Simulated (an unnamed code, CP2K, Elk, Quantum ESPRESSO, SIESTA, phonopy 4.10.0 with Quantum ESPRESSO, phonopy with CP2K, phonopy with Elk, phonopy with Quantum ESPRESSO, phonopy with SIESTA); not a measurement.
# BiP (Fm-3m): zone-centre modes from displaced atoms

Aim: the zone-centre modes of BiP (Fm-3m) from the forces on displaced atoms, in more than one program.

Method: DFT LDA, scalar-relativistic, plane waves, JTH PAW pseudopotentials (first level), in Quantum ESPRESSO 7.5.

The structure was built from a prototype and need not be the compound's stable phase.

## Step 1: The structure

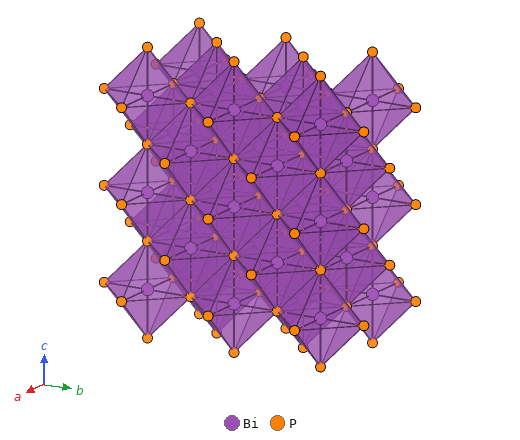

The starting structure, seen from a free direction (bismuth purple, phosphorus orange). 1×2×2 cells are drawn. This picture shows the conventional cell, with its axes. Some periodic images of atoms are drawn too.

## Step 2: A first look

A cheap run with smearing and empty bands tells whether the crystal has a gap, which sets the smearing width and the k meshes later on.

This step: DFT LDA, scalar-relativistic, plane waves, PAW; PAW set soft_1 (unnamed code).

input.yaml

```yaml
crystal:
  lattice:
    - [0.0, 2.98, 2.98]
    - [2.98, 0.0, 2.98]
    - [2.98, 2.98, 0.0]
  atoms:
    - { symbol: Bi, position: [0.0, 0.0, 0.0] }
    - { symbol: P, position: [0.5, 0.5, 0.5] }
kpoints:
  mp_grid: { grid: [6, 6, 6] }
hamiltonian:
  xc: lda
  pseudopotentials: { kind: paw, paw: { folder: soft_1 }, xc_functional: pbe }
scf:
  occupations: { method: gaussian, width: 0.1 }
output:
  forces: true
  stress: true
  eigenvalues: true
```

On the command line:

```sh
> dft run input.yaml --threads 2 --pin off --max-ram 5120MiB --backend cpu --events-out ev --progress --plain --runs-dir out
```

Numbers of over 12 decimals in the logs are rounded to 6 here.

Log:

```text
Engine: dft, x86_64-unknown-linux-gnu
Pseudopotentials: kind: paw
Pseudopotential: Bi, paw, valence charge 15, recommended cutoff 420 eV (normal), soft_1/Bi.paw
Pseudopotential: P, paw, valence charge 5, recommended cutoff 420 eV (normal), soft_1/P.paw
Functional definition: SPW92
  exchange = slater_x
  correlation = pw_c
Crystal: 2 atoms, lattice volume = 52.927 Å³
Basis set: ecut = 420 eV, 1037 PW (Γ)
Bands: 14, of which v1, the nominal top of the filled ones, is band 10 counted from 1 (9 counted from 0)
Symmetry: 48 space group operations
Space group: Fm-3m (ITA 225), of the structure as read, at distance tolerance 3.8e-5 Å
k-points: 16 of 216
Non-local potential: Bi, projectors of the file, l = 0: 2, l = 1: 2, l = 2: 2, l = 3: 1
Non-local potential: P, projectors of the file, l = 0: 2, l = 1: 2, l = 2: 1
PAW form: soft (Blöchl's): semilocal exchange-correlation on the pseudo side does not see the compensation charge
[...]
E_ewald      = -1582.119311
  E_core_change = 0.112531  (= ΣΔE_core)
  E_smearing   = -0.003284  (= −TS)
  E_closure    = -0.000000  (closes the sum)
  Σ components = -12813.474704   (vs F -12813.474704, Δ=0.00e0)
--- Forces (eV/Å), atoms counted from 1 ---
  atom   1  Bi     0.00000000    -0.00000000    -0.00000000
  atom   2  P      0.00000000    -0.00000000     0.00000000
  max |Σ_I F_I| component: 3.19e-30 eV/Å
--- Stress (GPa, compression-positive) ---
       -7.248286       0.000000       0.000000
       -0.000000      -7.248286      -0.000000
        0.000000       0.000000      -7.248286
  P = ⅓ Tr σ = -7.2483 GPa (-72.483 kbar)
--- Band table (eV; the first three rows and the last of 16) ---
  k-point 0: bands = [... 6 lower, 2.8566, 7.3063, 7.3063, 7.3063, 12.5264, 12.5264, 12.5264, 14.5198]
  k-point 1: bands = [... 6 lower, 1.9535, 7.3891, 7.3891, 7.6866, 11.3203, 11.4160, 11.4160, 14.4650]
  k-point 2: bands = [... 6 lower, 0.1606, 7.7027, 7.7027, 8.2101, 9.8079, 9.8421, 9.8421, 15.5471]
  k-point 15: bands = [... 6 lower, -0.2465, 3.7472, 4.7559, 7.2758, 11.1438, 12.8994, 14.5541, 14.7146]
[key lines of the parts left out:]
SCF converged after 6 iterations
Free energy (F): -12813.474704 eV
Fermi energy:    8.812315 eV
```

Elapsed: 0.26 s, on 2 threads of AMD EPYC 9B45 (Zen 5), shared host; peak memory 0.33 GiB; 0.41 s of CPU time.

Worked out from the results:

```
pressure          : -7.248 GPa
volume per atom   : 26.46 Å³
gap on the k-mesh : 0.03825 eV
```

A gap of 0.038 eV on this mesh is too small to trust, so smearing is kept; the start stands at -7.2 GPa.

## Step 3: Relaxing the cell, Quantum ESPRESSO LDA

A level has its own equilibrium cell, which is sought here; levels that aren't relaxed below take the first one's cell. Plane waves with JTH PAW potentials: the basis doesn't move with the atoms and converges with the cutoff.

This step: DFT LDA, scalar-relativistic, plane waves, JTH PAW pseudopotentials (Quantum ESPRESSO 7.5).

relax.py

```python
import os
import numpy as np
from ase.io import read, write
from ase.calculators.espresso import Espresso, EspressoProfile
from ase.constraints import FixSymmetry
from ase.optimize import BFGS
from ase.filters import FrechetCellFilter

def calculator(label):
    return Espresso(profile=EspressoProfile(command='mpirun -n 2 pw.x -nk 2', pseudo_dir=os.path.abspath('pseudo')), directory=label,
                    pseudopotentials={'Bi': 'Bi.upf', 'P': 'P.upf'}, kpts=(12, 12, 12),
                    input_data=dict(ecutwfc=54.0, ecutrho=270.0, occupations='smearing', smearing='fd', degauss=0.00735, conv_thr=1e-10,
                                    mixing_beta=0.7, electron_maxstep=200, tprnfor=True, tstress=True))

atoms = read('POSCAR')
atoms.set_constraint(FixSymmetry(atoms, symprec=1e-3))
atoms.calc = calculator('relax')
opt = BFGS(FrechetCellFilter(atoms), trajectory='relax.traj')
if not opt.run(fmax=0.002, steps=80):
    raise RuntimeError('relaxation not converged')
print('cell', atoms.cell.cellpar().round(4), 'volume per atom', round(atoms.get_volume() / len(atoms), 4))
```

POSCAR

```
Bi P 
 1.0000000000000000
     0.0000000000000000    2.9800000000000000    2.9800000000000000
     2.9800000000000000    0.0000000000000000    2.9800000000000000
     2.9800000000000000    2.9800000000000000    0.0000000000000000
 Bi  P  
   1   1
Direct
  0.0000000000000000  0.0000000000000000 -0.0000000000000000
  0.5000000000000000  0.5000000000000000  0.5000000000000000
```

On the command line:

```sh
> python relax.py
```

Log:

```text
[clock times left out]
Step          Energy          fmax
BFGS:    0   -12746.142865        1.274271
BFGS:    1   -12746.202716        1.018481
BFGS:    2   -12746.287169        0.188725
BFGS:    3   -12746.291776        0.020363
BFGS:    4   -12746.291629        0.000625
cell [ 4.0482  4.0482  4.0482 60.     60.     60.    ] volume per atom 23.455
```

Step by step:

```tsv
step	energy less that of the first step (eV)	volume (Å³)
1	0.0000	52.93
2	-0.0599	51.50
3	-0.1443	46.20
4	-0.1489	46.99
5	-0.1488	46.91
```

```tsv
conventional cell, symmetrised	before	after	change
a (Å)	5.960	5.725	-3.9 %
b (Å)	5.960	5.725	-3.9 %
c (Å)	5.960	5.725	-3.9 %
volume (Å³/atom)	26.46	23.45	-11.4 %
```

The relaxed structure:

```
Bi P
1.0
     0.00000    2.86250    2.86250
     2.86250    0.00000    2.86250
     2.86250    2.86250    0.00000
Bi P
1 1
Direct
  0.00000 0.00000 0.00000
  0.50000 0.50000 0.50000
```

Numbers from this step:

```
volume per atom : 23.45 Å³
```

The cutoff is raised for this step, since the stress converges more slowly than the forces and a low one would shrink the cell.

## Step 4: Displaced cells, Quantum ESPRESSO LDA (own cell)

At the zone centre all cells move alike, so single atoms of the unit cell are moved, by 0.02 Å along the few directions that symmetry leaves unlike.

forces.py

```python
import os
import numpy as np
from ase.io import read, write
from ase.calculators.espresso import Espresso, EspressoProfile
from glob import glob

def calculator(label):
    return Espresso(profile=EspressoProfile(command='mpirun -n 2 pw.x -nk 2', pseudo_dir=os.path.abspath('pseudo')), directory=label,
                    pseudopotentials={'Bi': 'Bi.upf', 'P': 'P.upf'}, kpts=(12, 12, 12),
                    input_data=dict(ecutwfc=40.0, ecutrho=200.0, occupations='smearing', smearing='fd', degauss=0.00735, conv_thr=1e-10,
                                    mixing_beta=0.7, electron_maxstep=200, tprnfor=True, tstress=False))

forces = []
for name in sorted(glob('POSCAR-*')):
    atoms = read(name, format='vasp')
    atoms.calc = calculator(name.replace('POSCAR', 'disp'))
    forces.append(atoms.get_forces())
    print(name, 'energy', round(atoms.get_potential_energy(), 6), 'eV  largest force', round(float(abs(forces[-1]).max()), 5), 'eV/A', flush=True)
np.save('forces.npy', np.array(forces))
```

POSCAR

```
Bi P 
 1.0000000000000000
     0.0000000000000000    2.8624963999999986    2.8624963999999999
     2.8624963999999999    0.0000000000000000    2.8624963999999995
     2.8624963999999999    2.8624963999999991    0.0000000000000000
 Bi  P  
   1   1
Direct
  0.0000000000000000  0.0000000000000000  0.0000000000000000
  0.4999999999999999  0.5000000000000000  0.4999999999999999
```

displace.py

```python
import phonopy
from phonopy.interface.calculator import read_crystal_structure, write_supercells_with_displacements

cell, info = read_crystal_structure('POSCAR', interface_mode='vasp')
ph = phonopy.Phonopy(cell, supercell_matrix=[1, 1, 1], primitive_matrix='P')
ph.generate_displacements(distance=0.02)
write_supercells_with_displacements('vasp', ph.supercell, ph.supercells_with_displacements)
ph.save('phonopy_disp.yaml')
print(len(ph.supercells_with_displacements), 'displaced supercells of', len(ph.supercell), 'atoms')
```

On the command line:

```sh
> python displace.py
> python forces.py
```

Log:

```text
POSCAR-001 energy -12746.264561 eV  largest force 0.03265 eV/A
POSCAR-002 energy -12746.264561 eV  largest force 0.03279 eV/A
```

The largest force component is 0.033 eV/Å. The forces are taken at 40 Ry, well under the cutoff of the relaxation, so they carry a larger basis error.

## Step 5: From forces to phonons, Quantum ESPRESSO LDA (own cell)

Forces over shifts give the constants, symmetry fills in the rest, and the drift of the forces is removed so that the acoustic modes vanish at Γ.

phonons.py

```python
import numpy as np
import phonopy

ph = phonopy.load('phonopy_disp.yaml', produce_fc=False, is_nac=False)
f = np.load('forces.npy')
ph.forces = f - f.mean(axis=1, keepdims=True)
ph.produce_force_constants()
ph.symmetrize_force_constants()
ph.run_qpoints([[0, 0, 0]])
print('THz', np.round(ph.qpoints.frequencies[0], 3))
ph.set_irreps([0, 0, 0], degeneracy_tolerance=0.05)
ph.show_irreps()
```

On the command line:

```sh
> python phonons.py
```

Log:

```text
THz [-4.579 -4.579 -4.579 -0.    -0.    -0.   ]

-------------------------------
  Irreducible representations
-------------------------------
q-point: [0. 0. 0.]
Point group: m-3m
Point group at q-point: m-3m

Original rotation matrices:

     1         2         3         4         5         6
 --------  --------  --------  --------  --------  --------
  1  0  0  -1  0  0   1  1  1  -1 -1 -1   0  1  0   0 -1  0
  0  1  0   0 -1  0   0  0 -1   0  0  1   1  0  0  -1  0  0
  0  0  1   0  0 -1  -1  0  0   1  0  0  -1 -1 -1   1  1  1

     7         8         9        10        11        12
 --------  --------  --------  --------  --------  --------
  0  0 -1   0  0  1  -1 -1 -1   1  1  1   0 -1  0   0  1  0
  1  1  1  -1 -1 -1   0  0  1   0  0 -1  -1  0  0   1  0  0
  0 -1  0   0  1  0   0  1  0   0 -1  0   0  0 -1   0  0  1

    13        14        15        16        17        18
 --------  --------  --------  --------  --------  --------
  0  0  1   0  0 -1  -1  0  0   1  0  0   0  0  1   0  0 -1
 -1 -1 -1   1  1  1   0 -1  0   0  1  0   1  0  0  -1  0  0
  1  0  0  -1  0  0   1  1  1  -1 -1 -1   0  1  0   0 -1  0

    19        20        21        22        23        24
 --------  --------  --------  --------  --------  --------
 -1  0  0   1  0  0  -1 -1 -1   1  1  1   0 -1  0   0  1  0
  1  1  1  -1 -1 -1   0  1  0   0 -1  0   0  0 -1   0  0  1
  0  0 -1   0  0  1   1  0  0  -1  0  0   1  1  1  -1 -1 -1

    25        26        27        28        29        30
 --------  --------  --------  --------  --------  --------
  0  1  0   0 -1  0   0  0 -1   0  0  1   1  0  0  -1  0  0
 -1 -1 -1   1  1  1   0 -1  0   0  1  0   0  0  1   0  0 -1
  0  0  1   0  0 -1  -1  0  0   1  0  0  -1 -1 -1   1  1  1

    31        32        33        34        35        36
 --------  --------  --------  --------  --------  --------
  1  1  1  -1 -1 -1   0  1  0   0 -1  0   0  0 -1   0  0  1
[...]
37        38        39        40        41        42
 --------  --------  --------  --------  --------  --------
[...]
43        44        45        46        47        48
 --------  --------  --------  --------  --------  --------
[...]
Transformation matrix:

 0.000  0.500  0.500
 0.500  0.000  0.500
 0.500  0.500  0.000

Rotation matrices after transformation matrix:

     E         i        C4        S4       C4^2       sgh
 --------  --------  --------  --------  --------  --------
[...]
C4        S4       C4^2       sgh       C2        sgd
 --------  --------  --------  --------  --------  --------
[...]
C4^2       sgh       C2        sgd       C3        S6
 --------  --------  --------  --------  --------  --------
[...]
C2        sgd       C3        S6        C4        S4
 --------  --------  --------  --------  --------  --------
[...]
C3        S6        C2        sgd       C3        S6
 --------  --------  --------  --------  --------  --------
[...]
C4        S4        C3        S6        C4        S4
 --------  --------  --------  --------  --------  --------
[...]
0  1  0   0 -1  0   0  0  1   0  0 -1   0  0  1   0  0 -1
  1  0  0  -1  0  0   1  0  0  -1  0  0   0 -1  0   0  1  0

    C3        S6        C2        sgd       C3        S6
 --------  --------  --------  --------  --------  --------
  0 -1  0   0  1  0  -1  0  0   1  0  0   0 -1  0   0  1  0
  0  0  1   0  0 -1   0  0  1   0  0 -1   0  0 -1   0  0  1
 -1  0  0   1  0  0   0  1  0   0 -1  0   1  0  0  -1  0  0

    C2        sgd       C3        S6        C4        S4
 --------  --------  --------  --------  --------  --------
 -1  0  0   1  0  0   0  1  0   0 -1  0   1  0  0  -1  0  0
  0  0 -1   0  0  1   0  0 -1   0  0  1   0  0 -1   0  0  1
  0 -1  0   0  1  0  -1  0  0   1  0  0   0  1  0   0 -1  0

Character table:

  1 (  -4.579): T1u
    ( 3,   0.0) ( 3, 180.0) ( 1,   0.0) ( 1, 180.0) ( 1, 180.0) ( 1,   0.0)
    ( 1,   0.0) ( 1, 180.0) ( 1, 180.0) ( 1,   0.0) ( 1, 180.0) ( 1,   0.0)
    ( 1, 180.0) ( 1,   0.0) ( 1, 180.0) ( 1,   0.0) ( 0,   0.0) ( 0,   0.0)
    ( 1, 180.0) ( 1,   0.0) ( 0,   0.0) ( 0,   0.0) ( 1,   0.0) ( 1, 180.0)
    ( 0,   0.0) ( 0,   0.0) ( 1, 180.0) ( 1,   0.0) ( 0,   0.0) ( 0,   0.0)
    ( 1,   0.0) ( 1, 180.0) ( 0,   0.0) ( 0,   0.0) ( 1,   0.0) ( 1, 180.0)
    ( 0,   0.0) ( 0,   0.0) ( 1, 180.0) ( 1,   0.0) ( 0,   0.0) ( 0,   0.0)
    ( 1, 180.0) ( 1,   0.0) ( 0,   0.0) ( 0,   0.0) ( 1,   0.0) ( 1, 180.0)

  4 (  -0.000): T1u
    ( 3,   0.0) ( 3, 180.0) ( 1,   0.0) ( 1, 180.0) ( 1, 180.0) ( 1,   0.0)
    ( 1,   0.0) ( 1, 180.0) ( 1, 180.0) ( 1,   0.0) ( 1, 180.0) ( 1,   0.0)
    ( 1, 180.0) ( 1,   0.0) ( 1, 180.0) ( 1,   0.0) ( 0,   0.0) ( 0,   0.0)
    ( 1, 180.0) ( 1,   0.0) ( 0,   0.0) ( 0,   0.0) ( 1,   0.0) ( 1, 180.0)
    ( 0,   0.0) ( 0,   0.0) ( 1, 180.0) ( 1,   0.0) ( 0,   0.0) ( 0,   0.0)
    ( 1,   0.0) ( 1, 180.0) ( 0,   0.0) ( 0,   0.0) ( 1,   0.0) ( 1, 180.0)
    ( 0,   0.0) ( 0,   0.0) ( 1, 180.0) ( 1,   0.0) ( 0,   0.0) ( 0,   0.0)
    ( 1, 180.0) ( 1,   0.0) ( 0,   0.0) ( 0,   0.0) ( 1,   0.0) ( 1, 180.0)
```

Worked out from the results:

```yaml
highest_optical_zone_centre_mode_no_lo_to_term: -152.7 cm⁻¹
lowest_optical_zone_centre_mode: -152.7 cm⁻¹
```

No LO-TO term; unit eigenvectors of the mass-weighted matrix. Modes at Γ, with each element's share of the kinetic energy (negative means imaginary):

```tsv
mode	frequency (cm⁻¹)	symmetry	Bi %	P %
1	-152.7	T1u	13	87
2	-152.7	T1u	13	87
3	-152.7	T1u	13	87
4	0.0	T1u	87	13
5	0.0	T1u	87	13
6	0.0	T1u	87	13
```

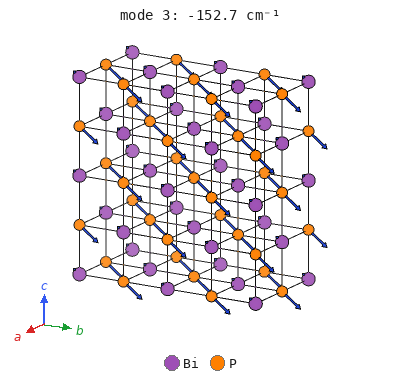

Displacement patterns of mode 3 at Γ; arrows are exaggerated. 1×2×2 conventional cells are drawn. Some periodic images of atoms are drawn too.

The lowest optical mode at Γ is imaginary, 153i cm⁻¹.

## Step 6: Relaxing the cell, SIESTA LDA TZP

A level has its own equilibrium cell, which is sought here; levels that aren't relaxed below take the first one's cell. Strictly confined atomic orbitals (TZP) keep the basis small; forces then carry an error of the basis and a ripple from the real-space grid.

This step: DFT LDA, numerical atomic orbitals (TZP), PseudoDojo norm-conserving pseudopotentials converted to PSML (SIESTA 5.4.2).

relax.py

```python
import os
import numpy as np
from ase.io import read, write
from ase.units import Rydberg
from ase.calculators.siesta import Siesta
from ase.calculators.siesta.parameters import Species
from ase.constraints import FixSymmetry
from ase.optimize import BFGS
from ase.filters import FrechetCellFilter

def calculator(label):
    return Siesta(label='siesta', directory=label, command='mpirun -n 2 siesta < PREFIX.fdf > PREFIX.out', xc='PW92', basis_set='TZP',
                  energy_shift=0.005 * Rydberg, mesh_cutoff=800 * Rydberg, spin='non-polarized', pseudo_path=os.path.abspath('pseudo'), symlink_pseudos=True,
                  species=[Species(symbol=e, basis_set='TZP', pseudopotential=e + '.psml') for e in ['Bi', 'P']],
                  fdf_arguments={'kgrid.MonkhorstPack': ['12 0 0 0.0', '0 12 0 0.0', '0 0 12 0.0'], 'SCF.DM.Tolerance': 1e-6, 'MaxSCFIterations': 200, 'SCF.MustConverge': True,
                                 'ElectronicTemperature': '0.1 eV', 'SCF.Mixer.Weight': 0.2, 'SCF.Mixer.History': 8, 'Diag.ParallelOverK': True,
                                 'Grid.CellSampling': ['0.5 0.5 0.0', '0.5 0.0 0.5', '0.0 0.5 0.5']})

atoms = read('POSCAR')
atoms.set_constraint(FixSymmetry(atoms, symprec=1e-3))
atoms.calc = calculator('relax')
opt = BFGS(FrechetCellFilter(atoms), trajectory='relax.traj')
if not opt.run(fmax=0.002, steps=80):
    raise RuntimeError('relaxation not converged')
print('cell', atoms.cell.cellpar().round(4), 'volume per atom', round(atoms.get_volume() / len(atoms), 4))
```

POSCAR is that of step 4.

On the command line:

```sh
> python relax.py
```

Log:

```text
[clock times left out]
Step          Energy          fmax
BFGS:    0    -2417.591627        0.170971
BFGS:    1    -2417.592706        0.125087
BFGS:    2    -2417.593953        0.002343
BFGS:    3    -2417.593954        0.000039
cell [ 4.0669  4.0669  4.0669 60.     60.     60.    ] volume per atom 23.7819
```

Step by step:

```tsv
step	energy less that of the first step (eV)	volume (Å³)
1	0.0000	46.91
2	-0.0011	47.08
3	-0.0023	47.55
4	-0.0023	47.56
```

```tsv
conventional cell, symmetrised	before	after	change
a (Å)	5.725	5.751	+0.5 %
b (Å)	5.725	5.751	+0.5 %
c (Å)	5.725	5.751	+0.5 %
volume (Å³/atom)	23.45	23.78	+1.4 %
```

The relaxed structure:

```xyz
2
Lattice="0.0000 2.8757 2.8757 2.8757 0.0000 2.8757 2.8757 2.8757 0.0000" Properties=species:S:1:pos:R:3 pbc="T T T"
Bi    0.0000    0.0000    0.0000
P     2.8757    2.8757    2.8757
```

Worked out from the results:

* volume per atom: 23.78 Å³

Its volume is 1.4 % above that of the first level.

## Step 7: Displaced cells, SIESTA LDA TZP (own cell)

forces.py

```python
import os
import numpy as np
from ase.io import read, write
from ase.units import Rydberg
from ase.calculators.siesta import Siesta
from ase.calculators.siesta.parameters import Species
from glob import glob

def calculator(label):
    return Siesta(label='siesta', directory=label, command='mpirun -n 2 siesta < PREFIX.fdf > PREFIX.out', xc='PW92', basis_set='TZP',
                  energy_shift=0.005 * Rydberg, mesh_cutoff=800 * Rydberg, spin='non-polarized', pseudo_path=os.path.abspath('pseudo'), symlink_pseudos=True,
                  species=[Species(symbol=e, basis_set='TZP', pseudopotential=e + '.psml') for e in ['Bi', 'P']],
                  fdf_arguments={'kgrid.MonkhorstPack': ['12 0 0 0.0', '0 12 0 0.0', '0 0 12 0.0'], 'SCF.DM.Tolerance': 1e-6, 'MaxSCFIterations': 200, 'SCF.MustConverge': True,
                                 'ElectronicTemperature': '0.1 eV', 'SCF.Mixer.Weight': 0.2, 'SCF.Mixer.History': 8, 'Diag.ParallelOverK': True,
                                 'Grid.CellSampling': ['0.5 0.5 0.0', '0.5 0.0 0.5', '0.0 0.5 0.5']})

forces = []
for name in sorted(glob('POSCAR-*')):
    atoms = read(name, format='vasp')
    atoms.calc = calculator(name.replace('POSCAR', 'disp'))
    forces.append(atoms.get_forces())
    print(name, 'energy', round(atoms.get_potential_energy(), 6), 'eV  largest force', round(float(abs(forces[-1]).max()), 5), 'eV/A', flush=True)
np.save('forces.npy', np.array(forces))
```

POSCAR

```
Bi P 
 1.0000000000000000
     0.0000000000000000    2.8757343999999994    2.8757344000000002
     2.8757343999999994    0.0000000000000000    2.8757344000000007
     2.8757343999999994    2.8757343999999998    0.0000000000000000
 Bi  P  
   1   1
Direct
  0.0000000000000000 -0.0000000000000000  0.0000000000000000
  0.5000000000000001  0.5000000000000000  0.4999999999999999
```

displace.py is that of step 4.

On the command line:

```sh
> python displace.py
> python forces.py
```

Log:

```text
POSCAR-001 energy -2417.580299 eV  largest force 0.0337 eV/A
POSCAR-002 energy -2417.580298 eV  largest force 0.0337 eV/A
```

Numbers from this step:

* net force left over, by displaced cell: 4.00e-5, 2.00e-5 eV/Å

The largest force component is 0.034 eV/Å.

(Part 1 of 2 ends here.)

[Host names and launcher messages were left out of these logs when they were recorded.]

[Logs are printed without paths, hosts, clocks, repeated set-up lines and the standing remarks that a program may print on its own settings, such as how far it seeks lower states.]

[Hosts, paths, dates, database ids (printed as entryN), source tags and the programs' standing remarks are cut or masked in the printed files.]
